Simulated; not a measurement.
# Cd2P3Cl: one candidate structure, part 2 of 4

Where does Cd2P3Cl go from the start given, ScCo3B2 type (P6/mmm, No. 191)?

DFT PBE, scalar-relativistic, plane waves, PAW. Earlier steps stand in the parts before.

## Step 3: The relaxation

File input.yaml:

```yaml
crystal:
  lattice:
    - [6.3469103387, 0.0, 0.0]
    - [-3.1734551694, 5.4965855889, 0.0]
    - [0.0, 0.0, 3.8647472008]
  atoms:
    - { symbol: Cd, position: [0.3333333333, 0.6666666667, 0.0] }
    - { symbol: Cd, position: [0.6666666667, 0.3333333333, 0.0] }
    - { symbol: P, position: [0.5, 0.0, 0.5] }
    - { symbol: P, position: [0.5, 0.5, 0.5] }
    - { symbol: P, position: [0.0, 0.5, 0.5] }
    - { symbol: Cl, position: [0.0, 0.0, 0.0] }
basis:
  ecutwfc: 420
kpoints:
  mp_grid: { grid: [6, 6, 10] }
hamiltonian:
  xc: pbe
scf:
  occupations: { method: gaussian, width: 0.1 }
output:
  forces: true
  stress: true
  eigenvalues: true
relax:
  adjacent_minimum: "off"
  f_tol: 0.01
  max_steps: 80
  cell: { stress_tol: 0.05 }
```

Run with:

```console
> dft run input.yaml --threads 1 --pin off --max-ram 2560MiB --backend cpu --events-out ev --progress --plain --runs-dir out
```

Output:

```text
Warning: RAYON_NUM_THREADS=1 ignored (pool sized by the plan → 1); use --threads N
Engine: dft, aarch64-unknown-linux-gnu
Pseudopotentials: kind: paw
Pseudopotential: Cd, paw, valence charge 20, recommended cutoff 420 eV (normal), Cd.paw
Pseudopotential: P, paw, valence charge 5, recommended cutoff 420 eV (normal), P.paw
Pseudopotential: Cl, paw, valence charge 7, recommended cutoff 420 eV (normal), Cl.paw
Functional definition: PBE
  parameter kappa = 0.804
  parameter beta = 0.06672455060314922
  exchange = pbe_x(kappa = kappa, mu = beta*pi^2/3)
  correlation = pbe_c(beta = beta)
Crystal: 6 atoms, lattice volume = 134.827 Å³
Basis set: ecut = 420 eV, 2653 PW (Γ), exchange–correlation on 90×90×54 points (8 copies of the dense FFT grid, shifted against one another)
Bands: 38, of which v1, the nominal top of the filled ones, is band 31 counted from 1 (30 counted from 0)
Symmetry: 24 space group operations
Space group: P6/mmm (ITA 191), of the structure as read, at distance tolerance 5.1e-5 Å
k-points: 42 of 360
Non-local potential: Cd, projectors of the file, l = 0: 3, l = 1: 2, l = 2: 2, l = 3: 1
Non-local potential: P, projectors of the file, l = 0: 2, l = 1: 2, l = 2: 2
Non-local potential: Cl, projectors of the file, l = 0: 2, l = 1: 2, l = 2: 2
PAW form: soft (Blöchl's): semilocal exchange-correlation on the pseudo side does not see the compensation charge
PAW one-centre angular grid: Cd, 590 points (default); XC on 64 Gauss nodes
PAW one-centre angular grid: P, 110 points (default); XC on 64 Gauss nodes
PAW one-centre angular grid: Cl, 110 points (default); XC on 64 Gauss nodes
Initial density: superposition of atomic densities (neutral atoms: chi_scale 0, normalization atom), corrected by the library's trained network
Initial wavefunctions: pseudopotential atomic-orbital guess
Functional: x = pbe(κ = 0.804, μ = 0.2195149727645171), c = pbe(β = 0.06672455060314922)
SCF iter   1: F=—  HF=-19852.331681 eV  |F-HF|=—  |Δ(HF+E_count)|=         —  Δρ=4.31e-3  dr2=3.43e-2  ethr=1.77e-3  ⟨swp⟩=9.6  Hψ=7932  notcnv=0  defer=1
preconditioner: auto → Kerker (q_TF=auto, 2.397 Å⁻¹)  [metal: Δε(μ)=0.007 eV  Ē_g=9.470 eV  σ=0.100 eV  W_gap=0.04  n_scr=32 (ndim 8)  ℏωp=21.7 eV  f_vac=0.005  D(μ)=4.50/eV (n_scr^D=32)]
SCF iter   2: F=—  HF=-19852.325998 eV  |F-HF|=—  |Δ(HF+E_count)|=   5.68e-3  Δρ=2.61e-3  dr2=1.66e-2  ethr=5.54e-5  ⟨swp⟩=2.0  Hψ=2262  notcnv=0  defer=2
SCF iter   3: F=—  HF=-19852.321595 eV  |F-HF|=—  |Δ(HF+E_count)|=   4.40e-3  Δρ=6.78e-4  dr2=6.79e-4  ethr=2.69e-5  ⟨swp⟩=2.0  Hψ=2355  notcnv=0  defer=2
SCF iter   4: F=—  HF=-19852.321621 eV  |F-HF|=—  |Δ(HF+E_count)|=   2.54e-5  Δρ=3.12e-4  dr2=2.74e-4  ethr=1.09e-6  ⟨swp⟩=2.4  Hψ=2172  notcnv=0  defer=2
SCF iter   5: F=—  HF=-19852.321640 eV  |F-HF|=—  |Δ(HF+E_count)|=   1.86e-5  Δρ=1.16e-4  dr2=4.28e-5  ethr=4.42e-7  ⟨swp⟩=2.0  Hψ=2464  notcnv=0  defer=2
SCF iter   6: F=—  HF=-19852.321643 eV  |F-HF|=—  |Δ(HF+E_count)|=   3.77e-6  Δρ=3.69e-5  dr2=2.79e-6  ethr=6.90e-8  ⟨swp⟩=2.0  Hψ=2418  notcnv=0  defer=2
SCF iter   7: F=—  HF=-19852.321645 eV  |F-HF|=—  |Δ(HF+E_count)|=   2.17e-6  Δρ=9.25e-6  dr2=1.88e-7  ethr=4.50e-9  ⟨swp⟩=2.0  Hψ=2495  notcnv=0  defer=2
SCF iter   8: F=-19852.321646 eV  HF=-19852.321646 eV  |F-HF|=1.39e-8  |Δ(HF+E_count)|=   1.46e-7  Δρ=2.68e-6  dr2=1.21e-8  ethr=1.61e-10  ⟨swp⟩=11.0  Hψ=7116  notcnv=0
SCF 1 converged in 8 iterations: F = -19852.321646 eV  dr2 = 1.21e-8
relax step   1: F+E_penalty+E_count = -19852.32164560 eV  Δ(F+E_penalty+E_count) = +0.000e0 eV  max|allowed force component| = 5.551e-17 eV/Å  Δτ_max = 0.0000 Å  P = -0.153 GPa  Ω = 134.827 Å³  (8 SCF iters, dr2 threshold 1.00e-7 eV, accepted)
Crystal: 6 atoms, lattice volume = 132.555 Å³
Basis set: ecut = 420 eV, 2587 PW (Γ), exchange–correlation on 90×90×54 points (8 copies of the dense FFT grid, shifted against one another)
Initial density: handed on by an earlier stage of this run
Initial wavefunctions: those handed on with the density
iter 1 solved again at ethr=3.18e-5 eV; its pass at ethr=3.10e-3 eV (dr2=1.97e-2 eV) is discarded
SCF iter   1: F=—  HF=-19852.791199 eV  |F-HF|=—  |Δ(HF+E_count)|=         —  Δρ=3.81e-3  dr2=2.03e-2  ethr=3.18e-5  ⟨swp⟩=2.0  Hψ=9475  notcnv=0
preconditioner: auto → Kerker (q_TF=auto, 2.404 Å⁻¹)  [metal: Δε(μ)=0.010 eV  Ē_g=9.447 eV  σ=0.100 eV  W_gap=0.06  n_scr=32 (ndim 8)  ℏωp=21.9 eV  f_vac=0.007  D(μ)=4.32/eV (n_scr^D=32)]
SCF iter   2: F=—  HF=-19852.789315 eV  |F-HF|=—  |Δ(HF+E_count)|=   1.88e-3  Δρ=2.16e-3  dr2=7.38e-3  ethr=3.18e-5  ⟨swp⟩=1.0  Hψ=1597  notcnv=0
SCF iter   3: F=—  HF=-19852.788624 eV  |F-HF|=—  |Δ(HF+E_count)|=   6.91e-4  Δρ=3.36e-4  dr2=2.86e-4  ethr=1.19e-5  ⟨swp⟩=2.3  Hψ=2154  notcnv=0
SCF iter   4: F=—  HF=-19852.788636 eV  |F-HF|=—  |Δ(HF+E_count)|=   1.21e-5  Δρ=1.45e-4  dr2=6.10e-5  ethr=4.62e-7  ⟨swp⟩=2.4  Hψ=2331  notcnv=0
SCF iter   5: F=—  HF=-19852.788628 eV  |F-HF|=—  |Δ(HF+E_count)|=   8.07e-6  Δρ=5.35e-5  dr2=4.08e-6  ethr=9.83e-8  ⟨swp⟩=2.0  Hψ=2371  notcnv=0
SCF iter   6: F=—  HF=-19852.788629 eV  |F-HF|=—  |Δ(HF+E_count)|=   7.85e-7  Δρ=1.71e-5  dr2=7.90e-7  ethr=9.68e-10  ⟨swp⟩=8.2  Hψ=7091  notcnv=0
SCF iter   7: F=-19852.788630 eV  HF=-19852.788630 eV  |F-HF|=2.80e-8  |Δ(HF+E_count)|=   3.97e-7  Δρ=5.17e-6  dr2=8.79e-8  ethr=9.68e-10  ⟨swp⟩=4.5  Hψ=5367  notcnv=0
SCF 2 converged in 7 iterations: F = -19852.788630 eV  dr2 = 8.79e-8
relax step   2: F+E_penalty+E_count = -19852.78862963 eV  Δ(F+E_penalty+E_count) = -4.670e-1 eV  max|allowed force component| = 1.203e-16 eV/Å  Δτ_max = 0.0000 Å  P = -1.128 GPa  Ω = 132.555 Å³  energy of the carried Pulay correction = +3.950e-4 eV  (7 SCF iters, dr2 threshold 6.00e-7 eV, accepted)
Crystal: 6 atoms, lattice volume = 125.046 Å³
Basis set: ecut = 420 eV, 2403 PW (Γ), exchange–correlation on 90×90×54 points (8 copies of the dense FFT grid, shifted against one another)
iter 1 solved again at ethr=5.09e-5 eV; its pass at ethr=3.10e-3 eV (dr2=3.16e-2 eV) is discarded
SCF iter   1: F=—  HF=-19853.290584 eV  |F-HF|=—  |Δ(HF+E_count)|=         —  Δρ=4.47e-3  dr2=3.25e-2  ethr=5.09e-5  ⟨swp⟩=2.0  Hψ=10005  notcnv=0
preconditioner: auto → LDOS  [metal: Δε(μ)=0.026 eV  Ē_g=9.640 eV  σ=0.100 eV  W_gap=0.15  n_scr=26 (ndim 8)  ℏωp=22.5 eV  f_vac=0.011  D(μ)=3.39/eV (n_scr^D=26)  β→1.0]
SCF iter   2: F=—  HF=-19853.285521 eV  |F-HF|=—  |Δ(HF+E_count)|=   5.06e-3  Δρ=2.49e-3  dr2=7.98e-3  ethr=5.09e-5  ⟨swp⟩=2.0  Hψ=2612  notcnv=0
SCF iter   3: F=—  HF=-19853.284568 eV  |F-HF|=—  |Δ(HF+E_count)|=   9.53e-4  Δρ=1.85e-3  dr2=4.64e-3  ethr=1.29e-5  ⟨swp⟩=2.0  Hψ=2720  notcnv=0
SCF iter   4: F=—  HF=-19853.283421 eV  |F-HF|=—  |Δ(HF+E_count)|=   1.15e-3  Δρ=5.93e-4  dr2=1.01e-3  ethr=7.49e-6  ⟨swp⟩=2.3  Hψ=2569  notcnv=0
SCF iter   5: F=—  HF=-19853.283183 eV  |F-HF|=—  |Δ(HF+E_count)|=   2.38e-4  Δρ=2.06e-4  dr2=4.67e-5  ethr=1.63e-6  ⟨swp⟩=2.0  Hψ=1900  notcnv=0
SCF iter   6: F=—  HF=-19853.283301 eV  |F-HF|=—  |Δ(HF+E_count)|=   1.18e-4  Δρ=4.23e-5  dr2=3.85e-6  ethr=7.53e-8  ⟨swp⟩=2.0  Hψ=2594  notcnv=0
SCF iter   7: F=-19853.283300 eV  HF=-19853.283300 eV  |F-HF|=5.29e-8  |Δ(HF+E_count)|=   2.72e-7  Δρ=6.98e-6  dr2=3.82e-8  ethr=9.68e-10  ⟨swp⟩=7.6  Hψ=8227  notcnv=0
SCF 3 converged in 7 iterations: F = -19853.283300 eV  dr2 = 3.82e-8
relax step   3: F+E_penalty+E_count = -19853.28330049 eV  Δ(F+E_penalty+E_count) = -4.947e-1 eV  max|allowed force component| = 1.079e-16 eV/Å  Δτ_max = 0.0000 Å  P = +0.033 GPa  Ω = 125.046 Å³  energy of the carried Pulay correction = +1.900e-3 eV  (7 SCF iters, dr2 threshold 6.00e-7 eV, accepted)
[... from here on, the SCF cycles and remarks between the steps are left out ...]
relax step   4: F+E_penalty+E_count = -19853.58785856 eV  Δ(F+E_penalty+E_count) = -3.046e-1 eV  max|allowed force component| = 9.252e-17 eV/Å  Δτ_max = 0.0000 Å  P = +0.231 GPa  Ω = 121.526 Å³  energy of the carried Pulay correction = +2.607e-3 eV  (6 SCF iters, dr2 threshold 6.00e-7 eV, accepted)
relax step   5: F+E_penalty+E_count = -19853.79447073 eV  Δ(F+E_penalty+E_count) = -2.066e-1 eV  max|allowed force component| = 1.187e-16 eV/Å  Δτ_max = 0.0000 Å  P = +0.402 GPa  Ω = 118.392 Å³  energy of the carried Pulay correction = +3.247e-3 eV  (6 SCF iters, dr2 threshold 6.00e-7 eV, accepted)
relax step   6: F+E_penalty+E_count = -19853.86265324 eV  Δ(F+E_penalty+E_count) = -6.818e-2 eV  max|allowed force component| = 1.049e-16 eV/Å  Δτ_max = 0.0000 Å  P = +0.113 GPa  Ω = 116.212 Å³  energy of the carried Pulay correction = +3.684e-3 eV  (6 SCF iters, dr2 threshold 6.00e-7 eV, accepted)
relax step   7: F+E_penalty+E_count = -19853.86334288 eV  Δ(F+E_penalty+E_count) = -6.896e-4 eV  max|allowed force component| = 1.850e-16 eV/Å  Δτ_max = 0.0000 Å  P = -0.023 GPa  Ω = 116.002 Å³  energy of the carried Pulay correction = +3.723e-3 eV  (5 SCF iters, dr2 threshold 5.56e-7 eV, accepted)
relax step   8: F+E_penalty+E_count = -19853.86349901 eV  Δ(F+E_penalty+E_count) = -1.561e-4 eV  max|allowed force component| = 1.634e-16 eV/Å  Δτ_max = 0.0000 Å  P = -0.001 GPa  Ω = 116.140 Å³  energy of the carried Pulay correction = +3.695e-3 eV  (5 SCF iters, dr2 threshold 9.26e-8 eV, accepted)
relax step   9: F+E_penalty+E_count = -19853.95318139 eV  Δ(F+E_penalty+E_count) = -8.968e-2 eV  max|allowed force component| = 2.452e-16 eV/Å  Δτ_max = 0.0000 Å  P = +1.093 GPa  Ω = 116.140 Å³  stress off target by 3.16e0 GPa  SCF on the basis re-selected at this cell (its energy is not comparable with the rows above)  (7 SCF iters)
relax step  10: F+E_penalty+E_count = -19853.99055359 eV  Δ(F+E_penalty+E_count) = -3.737e-2 eV  max|allowed force component| = 1.264e-16 eV/Å  Δτ_max = 0.0000 Å  P = +0.411 GPa  Ω = 116.736 Å³  energy of the carried Pulay correction = -1.867e-4 eV  (5 SCF iters, dr2 threshold 6.00e-7 eV, accepted)
relax step  11: F+E_penalty+E_count = -19854.00106180 eV  Δ(F+E_penalty+E_count) = -1.051e-2 eV  max|allowed force component| = 1.850e-16 eV/Å  Δτ_max = 0.0000 Å  P = +0.559 GPa  Ω = 116.268 Å³  energy of the carried Pulay correction = -1.311e-4 eV  (6 SCF iters, dr2 threshold 6.00e-7 eV, accepted)
relax step  12: F+E_penalty+E_count = -19854.00211168 eV  Δ(F+E_penalty+E_count) = -1.050e-3 eV  max|allowed force component| = 7.401e-17 eV/Å  Δτ_max = 0.0000 Å  P = -0.237 GPa  Ω = 117.668 Å³  energy of the carried Pulay correction = -4.552e-4 eV  (5 SCF iters, dr2 threshold 6.00e-7 eV, accepted)
relax step  13: F+E_penalty+E_count = -19854.00254154 eV  Δ(F+E_penalty+E_count) = -4.299e-4 eV  max|allowed force component| = 1.018e-16 eV/Å  Δτ_max = 0.0000 Å  P = -0.003 GPa  Ω = 117.247 Å³  energy of the carried Pulay correction = -3.581e-4 eV  (5 SCF iters, dr2 threshold 2.00e-7 eV, accepted)
iter 1 solved again at ethr=1.70e-7 eV; its pass at ethr=3.10e-3 eV (dr2=1.06e-4 eV) is discarded
SCF iter   1: F=—  HF=-19854.003124 eV  |F-HF|=—  |Δ(HF+E_count)|=         —  Δρ=7.70e-5  dr2=1.03e-6  ethr=1.70e-7  ⟨swp⟩=4.0  Hψ=11127  notcnv=0
preconditioner: auto → LDOS  [metal: Δε(μ)=0.005 eV  Ē_g=10.055 eV  σ=0.100 eV  W_gap=0.03  n_scr=26 (ndim 8)  ℏωp=23.3 eV  f_vac=0.014  D(μ)=6.34/eV (n_scr^D=70)  β→1.0]
SCF iter   2: F=—  HF=-19854.003148 eV  |F-HF|=—  |Δ(HF+E_count)|=   2.34e-5  Δρ=1.17e-5  dr2=8.95e-8  ethr=1.67e-9  ⟨swp⟩=2.4  Hψ=2965  notcnv=0  defer=1
SCF iter   3: F=—  HF=-19854.003148 eV  |F-HF|=—  |Δ(HF+E_count)|=   1.65e-8  Δρ=7.48e-6  dr2=4.44e-8  ethr=1.44e-10  ⟨swp⟩=2.0  Hψ=2904  notcnv=0  defer=1
SCF iter   4: F=—  HF=-19854.003148 eV  |F-HF|=—  |Δ(HF+E_count)|=   1.40e-8  Δρ=1.69e-6  dr2=2.72e-9  ethr=7.16e-11  ⟨swp⟩=2.6  Hψ=2947  notcnv=0  defer=1
SCF iter   5: F=—  HF=-19854.003148 eV  |F-HF|=—  |Δ(HF+E_count)|=  3.64e-10  Δρ=4.66e-7  dr2=2.39e-10  ethr=4.39e-12  ⟨swp⟩=2.4  Hψ=2843  notcnv=0  defer=1
SCF iter   6: F=-19854.003148 eV  HF=-19854.003148 eV  |F-HF|=3.64e-12  |Δ(HF+E_count)|=  3.64e-11  Δρ=5.12e-8  dr2=5.87e-12  ethr=1.00e-12  ⟨swp⟩=7.1  Hψ=6701  notcnv=0
SCF 14 converged in 6 iterations: F = -19854.003148 eV  dr2 = 5.87e-12
relax step  14: F+E_penalty+E_count = -19854.00314772 eV  Δ(F+E_penalty+E_count) = -6.062e-4 eV  max|allowed force component| = 8.635e-17 eV/Å  Δτ_max = 0.0000 Å  P = +0.002 GPa  Ω = 117.247 Å³  stress off target by 2.74e-3 GPa  SCF on the basis re-selected at this cell (its energy is not comparable with the rows above)  (6 SCF iters)
basis re-selected at this cell: Δ(F+E_penalty+E_count) = -6.062e-4 eV, ΔP = +0.005 GPa vs the last step (what re-selecting the basis moved, of the pressure what is left beyond the Pulay correction that the steps carried, after the strain that the cell walked since its last selection, with what the two solves' SCF thresholds leave and, on support functions, any second-order correction that the steps lacked; it is no measure of the basis error at this ecutwfc). This SCF's stress stands 2.74e-3 GPa from its target on what of the cell is left free (relax.cell.stress_tol is 5.00e-2 GPa) and its largest allowed force component is 8.64e-17 eV/Å (relax.f_tol is 1.00e-2 eV/Å): within both
SCF converged after 6 iterations
Free energy (F): -19854.003148 eV
Harris-Foulkes:  -19854.003148 eV  (|F-HF|=3.64e-12)
Internal energy: -19853.971448 eV  (E = F + TS)
E sigma→0 (E₀):  -19853.987298 eV
Entropy (-TS):   -0.031699 eV (-5.283 meV/atom)
Fermi energy:    9.758615 eV
--- Per-component energies (eV) ---
  E_band       = -893.067241
  E_kinetic    = 1375.544811
  E_local      = -8413.242486  (includes V_loc(G=0)·N_el)
  E_nonlocal   = 196.286248
  E_hartree    = 3895.972475
  E_xc         = -642.231217
  E_vxc        = -744.169484  (∫ρ·V_xc dr)
  E_paw        = -10533.299612  (= ΣΔE_a)
  E_vpaw       = -1099.431448  (= ΣTr[D̂ρ^β])
  E_aug_tail   = 0.000127  (compensation charges beyond the density's cutoff)
  E_ewald      = -5733.001792
  E_smearing   = -0.031699  (= −TS)
  E_closure    = -0.000000  (closes the sum)
  Σ components = -19854.003148   (vs F -19854.003148, Δ=0.00e0)
--- Forces (eV/Å), atoms counted from 1 ---
  atom   1  Cd     0.00000000     0.00000000     0.00000000
  atom   2  Cd    -0.00000000    -0.00000000    -0.00000000
  atom   3  P      0.00000000    -0.00000000     0.00000000
  atom   4  P     -0.00000000    -0.00000000     0.00000000
  atom   5  P     -0.00000000     0.00000000     0.00000000
  atom   6  Cl     0.00000000     0.00000000     0.00000000
  max |Σ_I F_I| component: 3.70e-17 eV/Å
--- Stress (GPa, compression-positive) ---
        0.002736      -0.000000       0.000000
       -0.000000       0.002736      -0.000000
        0.000000      -0.000000      -0.000926
  P = ⅓ Tr σ = 0.0015 GPa (0.015 kbar)
--- Band table (eV; the first three rows and the last of 42) ---
  k-point 0: bands = ["-92.9757", "-92.9727", "-54.0557", "-54.0557", "-54.0319", "-54.0319", "-54.0309", "-54.0268", "-5.6204", "-3.4391", "0.7614", "0.7925", "0.7925", "0.8025", "0.8025", "0.9773", "0.9773", "1.0527", "1.2714", "1.2714", "1.9823", "1.9823", "3.6490", "4.4517", "5.5412", "5.5412", "6.7480", "7.2871", "7.2871", "7.5634", "10.2967", "10.2967", "12.3665", "12.3713", "12.3713", "13.3178", "13.5197", "14.8023"]
  k-point 1: bands = ["-92.9757", "-92.9727", "-54.0556", "-54.0556", "-54.0319", "-54.0319", "-54.0309", "-54.0268", "-5.6118", "-3.4325", "0.6860", "0.6860", "0.7965", "0.8615", "0.8615", "0.9789", "0.9789", "1.0298", "1.2675", "1.2675", "2.0633", "2.0633", "3.5962", "4.2454", "5.5769", "5.5769", "6.7828", "7.2354", "7.2354", "7.8735", "9.9815", "9.9815", "11.8365", "12.7545", "12.7545", "13.6148", "14.0503", "14.8061"]
  k-point 2: bands = ["-92.9757", "-92.9727", "-54.0557", "-54.0557", "-54.0319", "-54.0319", "-54.0309", "-54.0268", "-5.5891", "-3.4147", "0.5512", "0.5512", "0.8899", "0.8899", "0.8952", "0.9653", "0.9833", "0.9833", "1.2572", "1.2572", "2.2610", "2.2610", "3.4508", "3.8462", "5.6813", "5.6813", "6.7585", "7.0896", "7.0896", "8.7248", "9.3926", "9.3926", "11.2006", "13.5414", "13.5414", "13.8675", "14.8161", "15.2851"]
  k-point 41: bands = ["-92.9742", "-92.9742", "-54.0576", "-54.0438", "-54.0438", "-54.0299", "-54.0289", "-54.0289", "-5.4531", "-1.8710", "-1.8710", "-0.0285", "0.6517", "0.8034", "0.8034", "1.1413", "1.1413", "1.1659", "1.1659", "1.3273", "1.6252", "2.2540", "3.4687", "3.4687", "6.3759", "7.1650", "7.1650", "7.7793", "7.7793", "8.0565", "9.1299", "11.9839", "11.9839", "12.2476", "13.1216", "13.1216", "14.9331", "15.1401"]
--- Relaxed structure (12 steps of the walk, 12 accepted, 2 SCFs on fresh bases) ---
  F+E_penalty+E_count = -19854.00314772 eV   max|allowed force component| = 8.635e-17 eV/Å   (the final SCF, on the basis selected at the relaxed cell)
  cell:  # Å, volume = 117.2470 Å³
    - [5.175030700520996, 2.3537525528741305e-11, 6.592598735579944e-29]
    - [-2.5875153502808823, 4.481708052003793, 1.2551811243621845e-17]
    - [3.0256030507691765e-33, 8.825401985377922e-18, 5.055278593185541]
  atoms:
    - { symbol: Cd, position: [0.33333333333333337, 0.6666666666666667, 1.7333369499485123e-33] }
    - { symbol: Cd, position: [0.6666666666666669, 0.33333333333333337, -1.5407439555097887e-33] }
    - { symbol: P, position: [0.5, -1.5427719597412284e-28, 0.5] }
    - { symbol: P, position: [0.5, 0.5, 0.5] }
    - { symbol: P, position: [-4.923012545115695e-19, 0.49999999999999994, 0.5] }
    - { symbol: Cl, position: [7.476082624463609e-35, 4.963810188009888e-35, 6.759069954053519e-36] }
```

Wall time 2.3 min (1 thread of Arm Neoverse V2, shared host); peak memory 0.49 GiB.

Relaxation path:

| step | E - E(step 1) (eV/cell) | largest force component (eV/Å) | pressure (GPa) | volume (Å³) |
| --- | --- | --- | --- | --- |
| 1 | 0.0000 | 0.0000 | -0.15 | 134.83 |
| 2 | -0.4670 | 0.0000 | -1.13 | 132.56 |
| 3 | -0.9617 | 0.0000 | 0.03 | 125.05 |
| 4 | -1.2662 | 0.0000 | 0.23 | 121.53 |
| 5 | -1.4728 | 0.0000 | 0.40 | 118.39 |
| 6 | -1.5410 | 0.0000 | 0.11 | 116.21 |
| 7 | -1.5417 | 0.0000 | -0.02 | 116.00 |
| 8 | -1.5419 | 0.0000 | 0.00 | 116.14 |
| 9 | -1.6315 | 0.0000 | 1.09 | 116.14 |
| 10 | -1.6689 | 0.0000 | 0.41 | 116.74 |
| 11 | -1.6794 | 0.0000 | 0.56 | 116.27 |
| 12 | -1.6805 | 0.0000 | -0.24 | 117.67 |
| 13 | -1.6809 | 0.0000 | 0.00 | 117.25 |
| 14 | -1.6815 | 0.0000 | 0.00 | 117.25 |

Step 1 is the start. Steps 9, 14 each repeat the geometry before them on a plane-wave basis chosen anew, so the energy can jump there without any move.

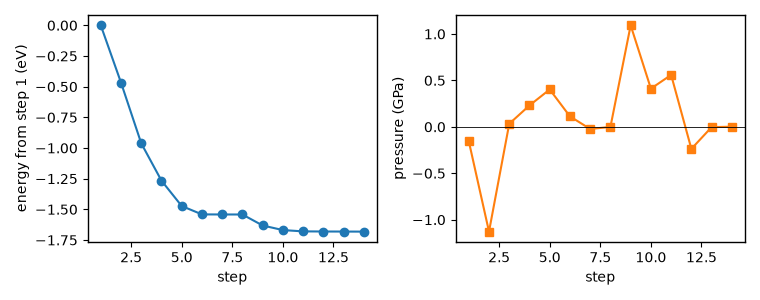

Energy and pressure along the relaxation.

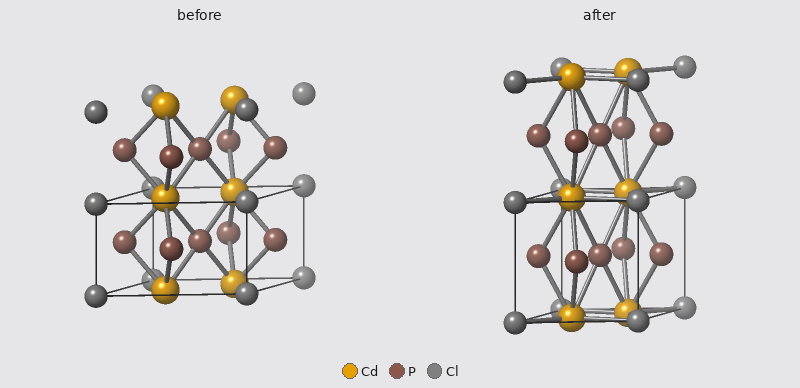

Before and after, at one scale.

|  | before | after | change |
| --- | --- | --- | --- |
| a (Å) | 6.347 | 5.175 | -18.5 % |
| b (Å) | 6.347 | 5.175 | -18.5 % |
| c (Å) | 3.865 | 5.055 | +30.8 % |
| volume (Å³/atom) | 22.47 | 19.54 | -13.0 % |
| shortest distance (Å) | 2.663 | 2.588 | -2.8 % |
| space group (0.01 Å) | P6/mmm | P6/mmm | same |

The run keeps the 24 symmetry operations of the start, so it could not have lowered the symmetry.

[end of part 2 of 4]
